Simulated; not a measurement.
# LiNO3: a trial structure relaxed, part 3 of 3

Where does LiNO3 go from the start given, KNbO3 type (Amm2, No. 38)?

DFT PBE, scalar-relativistic, plane waves, PAW. The steps go on from the part before.

### 4 Full relaxation

input.yaml

```yaml
crystal:
  lattice:
    - [2.6949070118, 0.0, 0.0]
    - [0.0, 2.5077335365, 4.0969241117]
    - [0.0, -2.5077335365, 4.0969241117]
  atoms:
    - { symbol: Li, position: [0.5, 0.6746529532, 0.6746529532] }
    - { symbol: "N", position: [0.0, 0.0524781069, 0.0524781069] }
    - { symbol: O, position: [0.5, 0.9163058172, 0.9163058172] }
    - { symbol: O, position: [0.0, 0.9071200407, 0.3414430821] }
    - { symbol: O, position: [0.0, 0.3414430821, 0.9071200407] }
basis:
  ecutwfc: 420
kpoints:
  mp_grid: { grid: [10, 6, 6] }
hamiltonian:
  xc: pbe
scf:
  occupations: { method: gaussian, width: 0.02 }
output:
  forces: true
  stress: true
  eigenvalues: true
  write_density: true
  write_potential: true
  elf: true
  volumetric_format: npy
relax:
  adjacent_minimum: "off"
  f_tol: 0.01
  max_steps: 80
  cell: { stress_tol: 0.05 }
```

On the command line:

```
dft run input.yaml --threads 1 --pin off --max-ram 2560MiB --backend cpu --events-out ev --progress --plain --runs-dir out
```

The program printed:

```text
Warning: RAYON_NUM_THREADS=1 ignored (pool sized by the plan → 1); use --threads N
[... 10 set-up lines as earlier in the session ...]
Crystal: 5 atoms, lattice volume = 55.375 Å³
Basis set: ecut = 420 eV, 1081 PW (Γ), exchange–correlation on 40×72×72 points (8 copies of the dense FFT grid, shifted against one another)
Bands: 18, of which v1, the nominal top of the filled ones, is band 13 counted from 1 (12 counted from 0)
[... 1 set-up line as earlier in the session ...]
Space group: Amm2 (ITA 38), of the structure as read, at distance tolerance 3.8e-5 Å
k-points: 78 of 360 (time reversal used)
[... 10 set-up lines as earlier in the session ...]
SCF iter   1: F=—  HF=-2286.044124 eV  |F-HF|=—  |Δ(HF+E_count)|=         —  Δρ=1.34e-2  dr2=3.40e-2  ethr=1.77e-3  ⟨swp⟩=6.1  Hψ=7258  notcnv=0
preconditioner: auto → none  [insulator: Δε(μ)=0.925 eV  Ē_g=16.176 eV  σ=0.020 eV  W_gap=1.00  n_scr=8 (ndim 8)  ℏωp=24.4 eV  f_vac=0.196  D(μ)=0.00/eV (n_scr^D=0)  ε∞_Penn≈3.3]
SCF iter   2: F=—  HF=-2286.043532 eV  |F-HF|=—  |Δ(HF+E_count)|=   5.92e-4  Δρ=7.87e-3  dr2=2.67e-2  ethr=1.31e-4  ⟨swp⟩=2.9  Hψ=3049  notcnv=0  defer=78
SCF iter   3: F=—  HF=-2286.042781 eV  |F-HF|=—  |Δ(HF+E_count)|=   7.51e-4  Δρ=6.94e-3  dr2=2.20e-2  ethr=1.03e-4  ⟨swp⟩=2.2  Hψ=2101  notcnv=0  defer=78
SCF iter   4: F=—  HF=-2286.039911 eV  |F-HF|=—  |Δ(HF+E_count)|=   2.87e-3  Δρ=1.70e-3  dr2=8.59e-4  ethr=8.45e-5  ⟨swp⟩=2.0  Hψ=1968  notcnv=0  defer=78
SCF iter   5: F=—  HF=-2286.039858 eV  |F-HF|=—  |Δ(HF+E_count)|=   5.27e-5  Δρ=4.02e-4  dr2=2.35e-5  ethr=3.30e-6  ⟨swp⟩=2.2  Hψ=2346  notcnv=0  defer=78
SCF iter   6: F=—  HF=-2286.039750 eV  |F-HF|=—  |Δ(HF+E_count)|=   1.08e-4  Δρ=1.35e-4  dr2=2.81e-6  ethr=9.06e-8  ⟨swp⟩=2.6  Hψ=2275  notcnv=0  defer=78
SCF iter   7: F=-2286.039758 eV  HF=-2286.039758 eV  |F-HF|=6.44e-8  |Δ(HF+E_count)|=   7.95e-6  Δρ=1.86e-5  dr2=7.80e-8  ethr=3.85e-10  ⟨swp⟩=10.9  Hψ=10369  notcnv=0
SCF 1 converged in 7 iterations: F = -2286.039758 eV  dr2 = 7.80e-8
relax step   1: F+E_penalty+E_count = -2286.03975835 eV  Δ(F+E_penalty+E_count) = +0.000e0 eV  max|allowed force component| = 2.580e-2 eV/Å  Δτ_max = 0.0000 Å  P = -0.051 GPa  Ω = 55.375 Å³  (7 SCF iters, dr2 threshold 1.00e-7 eV, accepted)
Crystal: 5 atoms, lattice volume = 55.379 Å³
Initial density: handed on by an earlier stage of this run
Initial wavefunctions: those handed on with the density
iter 1 solved again at ethr=3.61e-8 eV; its pass at ethr=3.10e-3 eV (dr2=9.40e-6 eV) is discarded
SCF iter   1: F=—  HF=-2286.039906 eV  |F-HF|=—  |Δ(HF+E_count)|=         —  Δρ=2.10e-4  dr2=8.72e-6  ethr=3.61e-8  ⟨swp⟩=2.0  Hψ=7838  notcnv=0
preconditioner: auto → none  [insulator: Δε(μ)=0.908 eV  Ē_g=16.164 eV  σ=0.020 eV  W_gap=1.00  n_scr=8 (ndim 8)  ℏωp=24.4 eV  f_vac=0.199  D(μ)=0.00/eV (n_scr^D=0)  ε∞_Penn≈3.3]
SCF iter   2: F=—  HF=-2286.039760 eV  |F-HF|=—  |Δ(HF+E_count)|=   1.45e-4  Δρ=1.16e-4  dr2=4.79e-6  ethr=3.35e-8  ⟨swp⟩=2.0  Hψ=2238  notcnv=0
SCF iter   3: F=—  HF=-2286.039761 eV  |F-HF|=—  |Δ(HF+E_count)|=   1.95e-7  Δρ=1.06e-4  dr2=5.25e-6  ethr=1.84e-8  ⟨swp⟩=2.9  Hψ=2145  notcnv=0
SCF iter   4: F=—  HF=-2286.039760 eV  |F-HF|=—  |Δ(HF+E_count)|=   7.47e-7  Δρ=3.51e-5  dr2=1.18e-7  ethr=1.84e-8  ⟨swp⟩=1.5  Hψ=1444  notcnv=0
SCF iter   5: F=-2286.039760 eV  HF=-2286.039760 eV  |F-HF|=1.46e-8  |Δ(HF+E_count)|=   4.99e-8  Δρ=8.99e-6  dr2=2.37e-8  ethr=1.60e-10  ⟨swp⟩=7.7  Hψ=7612  notcnv=0
SCF 2 converged in 5 iterations: F = -2286.039760 eV  dr2 = 2.37e-8
relax step   2: F+E_penalty+E_count = -2286.03975990 eV  Δ(F+E_penalty+E_count) = -1.551e-6 eV  max|allowed force component| = 1.163e-2 eV/Å  Δτ_max = 0.0005 Å  P = -0.019 GPa  Ω = 55.379 Å³  energy of the carried Pulay correction = -2.474e-5 eV  (5 SCF iters, dr2 threshold 4.16e-8 eV, accepted)
Crystal: 5 atoms, lattice volume = 55.393 Å³
iter 1 solved again at ethr=5.16e-8 eV; its pass at ethr=3.10e-3 eV (dr2=1.34e-5 eV) is discarded
SCF iter   1: F=—  HF=-2286.039841 eV  |F-HF|=—  |Δ(HF+E_count)|=         —  Δρ=2.45e-4  dr2=1.34e-5  ethr=5.16e-8  ⟨swp⟩=2.3  Hψ=7453  notcnv=0
preconditioner: auto → none  [insulator: Δε(μ)=0.910 eV  Ē_g=16.166 eV  σ=0.020 eV  W_gap=1.00  n_scr=8 (ndim 8)  ℏωp=24.4 eV  f_vac=0.200  D(μ)=0.00/eV (n_scr^D=0)  ε∞_Penn≈3.3]
SCF iter   2: F=—  HF=-2286.039696 eV  |F-HF|=—  |Δ(HF+E_count)|=   1.45e-4  Δρ=1.83e-4  dr2=1.41e-5  ethr=5.16e-8  ⟨swp⟩=2.0  Hψ=2262  notcnv=0
SCF iter   3: F=—  HF=-2286.039695 eV  |F-HF|=—  |Δ(HF+E_count)|=   4.85e-7  Δρ=1.29e-4  dr2=8.41e-6  ethr=5.16e-8  ⟨swp⟩=2.7  Hψ=2121  notcnv=0
SCF iter   4: F=—  HF=-2286.039693 eV  |F-HF|=—  |Δ(HF+E_count)|=   2.61e-6  Δρ=5.51e-5  dr2=1.14e-6  ethr=3.24e-8  ⟨swp⟩=1.0  Hψ=1404  notcnv=0
SCF iter   5: F=—  HF=-2286.039693 eV  |F-HF|=—  |Δ(HF+E_count)|=   1.05e-7  Δρ=1.98e-5  dr2=1.37e-7  ethr=4.39e-9  ⟨swp⟩=1.5  Hψ=1581  notcnv=0
SCF iter   6: F=-2286.039693 eV  HF=-2286.039693 eV  |F-HF|=9.78e-11  |Δ(HF+E_count)|=   1.72e-8  Δρ=3.99e-6  dr2=1.99e-9  ethr=3.25e-11  ⟨swp⟩=5.8  Hψ=8061  notcnv=0
SCF 3 converged in 6 iterations: F = -2286.039693 eV  dr2 = 1.99e-9
relax step   3: F+E_penalty+E_count = -2286.03969265 eV  Δ(F+E_penalty+E_count) = +6.725e-5 eV  max|allowed force component| = 4.816e-3 eV/Å  Δτ_max = 0.0007 Å  P = +0.009 GPa  Ω = 55.393 Å³  energy of the carried Pulay correction = -1.001e-4 eV  (6 SCF iters, dr2 threshold 8.45e-9 eV, accepted)
Initial wavefunctions: pseudopotential atomic-orbital guess (no wavefunctions were taken with the density)
iter 1 solved again at ethr=1.74e-8 eV; its pass at ethr=3.10e-3 eV (dr2=4.51e-6 eV) is discarded
SCF iter   1: F=—  HF=-2286.039888 eV  |F-HF|=—  |Δ(HF+E_count)|=         —  Δρ=4.50e-5  dr2=4.14e-8  ethr=1.74e-8  ⟨swp⟩=3.7  Hψ=11136  notcnv=0
preconditioner: auto → none  [insulator: Δε(μ)=0.909 eV  Ē_g=16.165 eV  σ=0.020 eV  W_gap=1.00  n_scr=8 (ndim 8)  ℏωp=24.4 eV  f_vac=0.200  D(μ)=0.00/eV (n_scr^D=0)  ε∞_Penn≈3.3]
SCF iter   2: F=—  HF=-2286.039782 eV  |F-HF|=—  |Δ(HF+E_count)|=   1.06e-4  Δρ=2.28e-5  dr2=2.25e-8  ethr=1.59e-10  ⟨swp⟩=2.3  Hψ=2472  notcnv=0
SCF iter   3: F=—  HF=-2286.039791 eV  |F-HF|=—  |Δ(HF+E_count)|=   9.42e-6  Δρ=1.44e-5  dr2=2.82e-8  ethr=8.66e-11  ⟨swp⟩=2.0  Hψ=2059  notcnv=0
SCF iter   4: F=—  HF=-2286.039795 eV  |F-HF|=—  |Δ(HF+E_count)|=   3.22e-6  Δρ=7.62e-6  dr2=4.58e-9  ethr=8.66e-11  ⟨swp⟩=2.0  Hψ=1754  notcnv=0
SCF iter   5: F=—  HF=-2286.039796 eV  |F-HF|=—  |Δ(HF+E_count)|=   1.36e-6  Δρ=2.06e-6  dr2=1.93e-10  ethr=1.76e-11  ⟨swp⟩=2.1  Hψ=1838  notcnv=0
SCF iter   6: F=-2286.039796 eV  HF=-2286.039796 eV  |F-HF|=2.24e-9  |Δ(HF+E_count)|=   1.12e-7  Δρ=3.14e-7  dr2=9.40e-12  ethr=1.00e-12  ⟨swp⟩=4.1  Hψ=6741  notcnv=0
SCF 4 converged in 6 iterations: F = -2286.039796 eV  dr2 = 9.40e-12
relax step   4: F+E_penalty+E_count = -2286.03979602 eV  Δ(F+E_penalty+E_count) = -1.034e-4 eV  max|allowed force component| = 4.753e-3 eV/Å  Δτ_max = 0.0000 Å  P = +0.012 GPa  Ω = 55.393 Å³  stress off target by 6.32e-2 GPa  SCF on the basis re-selected at this cell (its energy is not comparable with the rows above)  (6 SCF iters)
basis re-selected at this cell: Δ(F+E_penalty+E_count) = -1.034e-4 eV, ΔP = +0.003 GPa vs the last step (what re-selecting the basis moved, of the pressure what is left beyond the Pulay correction that the steps carried, after the strain that the cell walked since its last selection, with what the two solves' SCF thresholds leave and, on support functions, any second-order correction that the steps lacked; it is no measure of the basis error at this ecutwfc). This SCF's stress stands 6.32e-2 GPa from its target on what of the cell is left free (relax.cell.stress_tol is 5.00e-2 GPa) and its largest allowed force component is 4.75e-3 eV/Å (relax.f_tol is 1.00e-2 eV/Å): not within both, so this SCF does not close the relaxation
Crystal: 5 atoms, lattice volume = 55.403 Å³
iter 1 solved again at ethr=1.82e-8 eV; its pass at ethr=3.10e-3 eV (dr2=4.73e-6 eV) is discarded
SCF iter   1: F=—  HF=-2286.039885 eV  |F-HF|=—  |Δ(HF+E_count)|=         —  Δρ=1.72e-4  dr2=4.67e-6  ethr=1.82e-8  ⟨swp⟩=2.1  Hψ=7859  notcnv=0
preconditioner: auto → none  [insulator: Δε(μ)=0.906 eV  Ē_g=16.165 eV  σ=0.020 eV  W_gap=1.00  n_scr=8 (ndim 8)  ℏωp=24.4 eV  f_vac=0.200  D(μ)=0.00/eV (n_scr^D=0)  ε∞_Penn≈3.3]
SCF iter   2: F=—  HF=-2286.039739 eV  |F-HF|=—  |Δ(HF+E_count)|=   1.46e-4  Δρ=1.07e-4  dr2=3.93e-6  ethr=1.80e-8  ⟨swp⟩=2.0  Hψ=2210  notcnv=0
SCF iter   3: F=—  HF=-2286.039739 eV  |F-HF|=—  |Δ(HF+E_count)|=   5.45e-8  Δρ=8.91e-5  dr2=3.43e-6  ethr=1.51e-8  ⟨swp⟩=2.3  Hψ=1865  notcnv=0
SCF iter   4: F=—  HF=-2286.039739 eV  |F-HF|=—  |Δ(HF+E_count)|=   3.96e-7  Δρ=2.27e-5  dr2=7.60e-8  ethr=1.32e-8  ⟨swp⟩=1.2  Hψ=1426  notcnv=0
SCF iter   5: F=—  HF=-2286.039739 eV  |F-HF|=—  |Δ(HF+E_count)|=   2.27e-8  Δρ=9.22e-6  dr2=1.81e-8  ethr=2.92e-10  ⟨swp⟩=2.1  Hψ=2174  notcnv=0
SCF iter   6: F=-2286.039739 eV  HF=-2286.039739 eV  |F-HF|=1.68e-10  |Δ(HF+E_count)|=   2.15e-9  Δρ=1.93e-6  dr2=5.73e-10  ethr=3.83e-11  ⟨swp⟩=7.0  Hψ=7191  notcnv=0
SCF 5 converged in 6 iterations: F = -2286.039739 eV  dr2 = 5.73e-10
relax step   5: F+E_penalty+E_count = -2286.03973874 eV  Δ(F+E_penalty+E_count) = +5.728e-5 eV  max|allowed force component| = 3.015e-3 eV/Å  Δτ_max = 0.0006 Å  P = +0.004 GPa  Ω = 55.403 Å³  energy of the carried Pulay correction = -7.199e-5 eV  (6 SCF iters, dr2 threshold 9.97e-9 eV, accepted)
iter 1 solved again at ethr=1.70e-8 eV; its pass at ethr=3.10e-3 eV (dr2=4.43e-6 eV) is discarded
SCF iter   1: F=—  HF=-2286.039913 eV  |F-HF|=—  |Δ(HF+E_count)|=         —  Δρ=6.82e-6  dr2=9.19e-9  ethr=1.70e-8  ⟨swp⟩=3.7  Hψ=11140  notcnv=0
preconditioner: auto → none  [insulator: Δε(μ)=0.907 eV  Ē_g=16.165 eV  σ=0.020 eV  W_gap=1.00  n_scr=8 (ndim 8)  ℏωp=24.4 eV  f_vac=0.200  D(μ)=0.00/eV (n_scr^D=0)  ε∞_Penn≈3.3]
SCF iter   2: F=—  HF=-2286.039767 eV  |F-HF|=—  |Δ(HF+E_count)|=   1.46e-4  Δρ=5.38e-6  dr2=1.17e-8  ethr=3.53e-11  ⟨swp⟩=3.0  Hψ=2920  notcnv=0
SCF iter   3: F=—  HF=-2286.039767 eV  |F-HF|=—  |Δ(HF+E_count)|=   1.27e-9  Δρ=3.27e-6  dr2=3.39e-9  ethr=3.53e-11  ⟨swp⟩=2.3  Hψ=2070  notcnv=0
SCF iter   4: F=—  HF=-2286.039767 eV  |F-HF|=—  |Δ(HF+E_count)|=  9.43e-10  Δρ=2.35e-6  dr2=1.28e-9  ethr=1.30e-11  ⟨swp⟩=2.1  Hψ=1592  notcnv=0
SCF iter   5: F=—  HF=-2286.039767 eV  |F-HF|=—  |Δ(HF+E_count)|=   2.59e-9  Δρ=5.79e-7  dr2=5.17e-11  ethr=4.92e-12  ⟨swp⟩=2.1  Hψ=2124  notcnv=0
SCF iter   6: F=-2286.039767 eV  HF=-2286.039767 eV  |F-HF|=3.50e-11  |Δ(HF+E_count)|=  2.06e-10  Δρ=2.80e-7  dr2=4.06e-11  ethr=1.00e-12  ⟨swp⟩=5.9  Hψ=5991  notcnv=0
SCF 6 converged in 6 iterations: F = -2286.039767 eV  dr2 = 4.06e-11
relax step   6: F+E_penalty+E_count = -2286.03976665 eV  Δ(F+E_penalty+E_count) = -2.791e-5 eV  max|allowed force component| = 3.051e-3 eV/Å  Δτ_max = 0.0000 Å  P = +0.006 GPa  Ω = 55.403 Å³  stress off target by 2.89e-2 GPa  SCF on the basis re-selected at this cell (its energy is not comparable with the rows above)  (6 SCF iters)
basis re-selected at this cell: Δ(F+E_penalty+E_count) = -2.791e-5 eV, ΔP = +0.001 GPa vs the last step (what re-selecting the basis moved, of the pressure what is left beyond the Pulay correction that the steps carried, after the strain that the cell walked since its last selection, with what the two solves' SCF thresholds leave and, on support functions, any second-order correction that the steps lacked; it is no measure of the basis error at this ecutwfc). This SCF's stress stands 2.89e-2 GPa from its target on what of the cell is left free (relax.cell.stress_tol is 5.00e-2 GPa) and its largest allowed force component is 3.05e-3 eV/Å (relax.f_tol is 1.00e-2 eV/Å): within both
SCF converged after 6 iterations
Free energy (F): -2286.039767 eV
Harris-Foulkes:  -2286.039767 eV  (|F-HF|=3.50e-11)
Internal energy: -2286.039767 eV  (E = F + TS)
E sigma→0 (E₀):  -2286.039767 eV
Fermi energy:    2.141072 eV
--- Per-component energies (eV) ---
  E_band       = -252.146807
  E_kinetic    = 672.707634
  E_local      = -2017.042036  (includes V_loc(G=0)·N_el)
  E_nonlocal   = 157.377649
  E_hartree    = 719.659273
  E_xc         = -288.003053
  E_vxc        = -367.048016  (∫ρ·V_xc dr)
  E_paw        = -621.231764  (= ΣΔE_a)
  E_vpaw       = -137.467991  (= ΣTr[D̂ρ^β])
  E_aug_tail   = 0.007397  (compensation charges beyond the density's cutoff)
  E_ewald      = -909.514867
  E_smearing   = -0.000000  (= −TS)
  E_closure    = -0.000000  (closes the sum)
  Σ components = -2286.039767   (vs F -2286.039767, Δ=0.00e0)
--- Forces (eV/Å), atoms counted from 1 ---
  atom   1  Li     0.00000000     0.00000000     0.00080455
  atom   2  N      0.00000000     0.00000000    -0.00200834
  atom   3  O      0.00000000     0.00000000     0.00003808
  atom   4  O      0.00000000    -0.00305092     0.00058491
  atom   5  O      0.00000000     0.00305092     0.00058491
  max |Σ_I F_I| component: 4.10e-6 eV/Å
--- Stress (GPa, compression-positive) ---
       -0.002417       0.000000       0.000000
        0.000000      -0.009100       0.000000
        0.000000       0.000000       0.028904
  P = ⅓ Tr σ = 0.0058 GPa (0.058 kbar)
--- Band table (eV; the first three rows and the last of 78) ---
  k-point 0: bands = ["-41.8490", "-23.8145", "-19.2155", "-15.6075", "-9.0225", "-6.0619", "-5.1440", "-5.0792", "-0.5104", "0.2267", "0.5263", "1.1248", "1.6855", "2.5942", "6.0721", "8.5395", "10.8982", "13.6028"]
  k-point 1: bands = ["-41.8490", "-23.8111", "-19.2262", "-15.6214", "-8.9073", "-6.1367", "-5.1353", "-5.0209", "-0.6319", "0.0814", "0.4863", "1.1175", "1.5625", "2.7727", "6.1415", "8.8578", "11.1579", "13.2049"]
  k-point 2: bands = ["-41.8490", "-23.8042", "-19.2475", "-15.6486", "-8.6500", "-6.3197", "-5.1174", "-4.8907", "-0.8619", "-0.2188", "0.4061", "1.1057", "1.4107", "3.0445", "6.2785", "9.6030", "11.6549", "12.6501"]
  k-point 77: bands = ["-41.8200", "-23.1918", "-18.8780", "-15.1780", "-9.7549", "-6.5881", "-6.5442", "-5.4571", "-2.1935", "-0.1255", "0.3387", "0.6360", "1.5653", "4.5016", "5.4318", "10.4771", "11.7147", "13.8785"]
--- Relaxed structure (4 steps of the walk, 4 accepted, 2 SCFs on fresh bases) ---
  F+E_penalty+E_count = -2286.03976665 eV   max|allowed force component| = 3.051e-3 eV/Å   (the final SCF, on the basis selected at the relaxed cell)
  cell:  # Å, volume = 55.4030 Å³
    - [2.6935448564913136, 0.0, 0.0]
    - [0.0, 2.5075983432132687, 4.101297679625686]
    - [0.0, -2.5075983432132687, 4.101297679625686]
  atoms:
    - { symbol: Li, position: [0.5, 0.6747780067470666, 0.6747780067470666] }
    - { symbol: N, position: [1.7866385889701406e-36, 0.05242563931521645, 0.05242563931521645] }
    - { symbol: O, position: [0.5, 0.9164231779811418, 0.9164231779811418] }
    - { symbol: O, position: [-7.146554355880562e-36, 0.9071170978313734, 0.34125607822520165] }
    - { symbol: O, position: [1.7866385889701406e-36, 0.34125607822520165, 0.9071170978313734] }
```

It took 50 s on 1 thread of Arm Neoverse V2, shared host; peak memory 0.38 GiB.

The steps of the relaxation:

```csv
step,E - E(step 1) (eV/cell),largest force component (eV/Å),pressure (GPa),volume (Å³)
1,0.0000,0.0258,-0.05,55.37
2,0.0000,0.0116,-0.02,55.38
3,0.0001,0.0048,0.01,55.39
4,0.0000,0.0048,0.01,55.39
5,0.0000,0.0030,0.00,55.40
6,0.0000,0.0031,0.01,55.40
```

Step 1 is the start. Steps 4, 6 each repeat the geometry before them on a plane-wave basis chosen anew, so the energy can jump there without any move.

Lengths and angles in the start's conventional setting:

|  | before | after | change |
| --- | --- | --- | --- |
| a (Å) | 2.695 | 2.694 | -0.1 % |
| b (Å) | 5.015 | 5.015 | 0.0 % |
| c (Å) | 8.194 | 8.203 | +0.1 % |
| volume (Å³/atom) | 11.07 | 11.08 | +0.1 % |
| shortest distance (Å) | 1.238 | 1.238 | 0.0 % |
| space group (0.01 Å) | Amm2 | Amm2 | same |

The run keeps the 4 symmetry operations of the start, so it could not have lowered the symmetry.

The maps below are laid out on this run's own conventional cell (a, b, c = 2.694, 5.015, 8.203 Å).

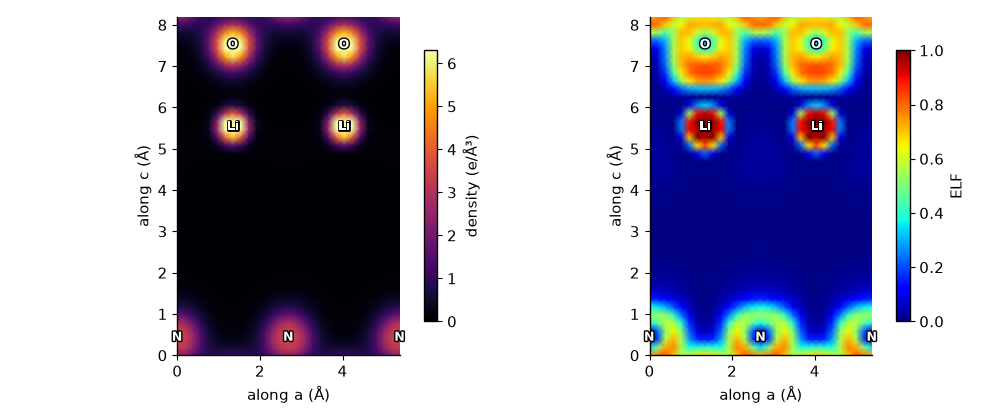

Density (left) and ELF (right) in a lattice plane of the grid's cell (edges 2.69 and 8.20 Å, at 0.000 of the third edge), which holds Li and N and O. Only atoms in the plane are labelled; the density scale stops at 6.30 e/Å³. Both are smooth fields of the valence electrons: close to the nuclei they are not physical.

The highest ELF values outside the cores: 0.92 beside O, off the lines to its neighbours, 0.6 Å from O; 0.82 on the N–O line, 0.6 Å from N; 0.80 beside N, off the lines to its neighbours, 0.6 Å from N.

### 5 A further run, with the input changed

input.yaml

```yaml
crystal:
  lattice:
    - [2.6935448565, 0.0, 0.0]
    - [0.0, 2.5075983432, 4.1012976796]
    - [0.0, -2.5075983432, 4.1012976796]
  atoms:
    - { symbol: Li, position: [0.5, 0.6747780067, 0.6747780067] }
    - { symbol: "N", position: [0.0, 0.0524256393, 0.0524256393] }
    - { symbol: O, position: [0.5, 0.916423178, 0.916423178] }
    - { symbol: O, position: [0.0, 0.9071170978, 0.3412560782] }
    - { symbol: O, position: [0.0, 0.3412560782, 0.9071170978] }
basis:
  ecutwfc: 420
kpoints:
  mp_grid: { grid: [10, 6, 6] }
hamiltonian:
  xc: pbe
scf:
  occupations: { method: gaussian, width: 0.02 }
  max_iter: 100
output:
  forces: true
  eigenvalues: true
  stress: true
magnetization:
  spin_polarized: true
  initial_magnetization: 7
```

On the command line:

```
dft run input.yaml --threads 1 --pin off --max-ram 2560MiB --backend cpu --events-out ev --progress --plain --runs-dir out
```

The program printed (excerpt; [...] marks lines left out):

```text
Warning: RAYON_NUM_THREADS=1 ignored (pool sized by the plan → 1); use --threads N
[...]
[... 5 set-up lines as earlier in the session ...]
[...]
Crystal: 5 atoms, lattice volume = 55.403 Å³
Basis set: ecut = 420 eV, 1081 PW (Γ), exchange–correlation on 40×72×72 points (8 copies of the dense FFT grid, shifted against one another)
[...]
WARN: the starting moments were not kept: the SCF closed with an absolute magnetisation of 1.1e-6 μB, where they sum to 7 μB in size (5 sites). That is at most 0.1 of that sum. Measured as dr2_m measures the in/out step, that magnetisation stands 4.8e-13 eV from none, at or under the [...]
E sigma→0 (E₀):  -2286.039767 eV
Fermi energy:    2.141074 eV
[...]
--- Forces (eV/Å), atoms counted from 1 ---
  atom   1  Li     0.00000000     0.00000000     0.00080061
  atom   2  N      0.00000000     0.00000000    -0.00202628
  atom   3  O      0.00000000     0.00000000     0.00003615
  atom   4  O      0.00000000    -0.00305440     0.00059095
  atom   5  O      0.00000000     0.00305440     0.00059095
[...]
--- Stress (GPa, compression-positive) ---
       -0.002443       0.000000       0.000000
        0.000000      -0.009105       0.000000
        0.000000       0.000000       0.028936
  P = ⅓ Tr σ = 0.0058 GPa (0.058 kbar)
--- Band table (eV; the first three rows and the last of 156) ---
[... band rows left out ...]
[...]
```

Wall time 35 s (1 thread of Arm Neoverse V2, shared host); peak memory 0.43 GiB.

### 6 Can this result be trusted?

This run ends as converged, with warnings (seeded moment not kept). Its log warns: «the starting moments were not kept: the SCF closed with an absolute magnetisation of 1.1e-6 μB, where they sum to 7 μB in size (5 sites) ...»

In the input, magnetization.spin_polarized is true; magnetization.initial_magnetization is 7. What could go wrong: unrealistic starting moment. The run ends with a total moment of 0.00 μB. No harm here: the energy lies within 1 meV an atom of the sound run's.

To undo it: delete magnetization.spin_polarized and magnetization.initial_magnetization (the default then holds).

| run | ending | energy change | pressure (GPa) | gap (eV) | force (eV/Å) | cycles | time |
| --- | --- | --- | --- | --- | --- | --- | --- |
| step 4 | converged | 0 | 0.0 | 0.91 | 0.00 | - | 50 s |
| altered | converged | 0.0 meV/atom | 0.0 | 0.91 | 0.00 | 19 | 35 s |

With the changed spin polarisation the energy stays within 0.5 meV/atom: no moment survives, so both runs end on the same non-magnetic state.

### 7 Results

This closing draws on all 3 parts. Changes of volume or cell count from the first structure of part 1.

Formation energies count from the elements, computed with the same settings in runs not shown here.

```
                          quantity                                                                      value
               cell (conventional)  a = 2.694 Å, b = 5.015 Å, c = 8.203 Å, α = 90.00°, β = 90.00°, γ = 90.00°
                       space group                                                              Amm2 (No. 38)
                            volume                                                              11.08 Å³/atom
                   gap on the mesh                                                                    0.91 eV
formation energy from the elements                                                             -0.487 eV/atom
```

The space group stayed Amm2, and from the first guess the volume went from 9.18 to 11.08 Å³/atom. With -0.49 eV/atom it lies under the elements, which doesn't yet make it stable against other compounds of them.

These are semilocal Kohn-Sham gaps, which aren't the measured quantity. Such gaps usually fall short of the measured ones.
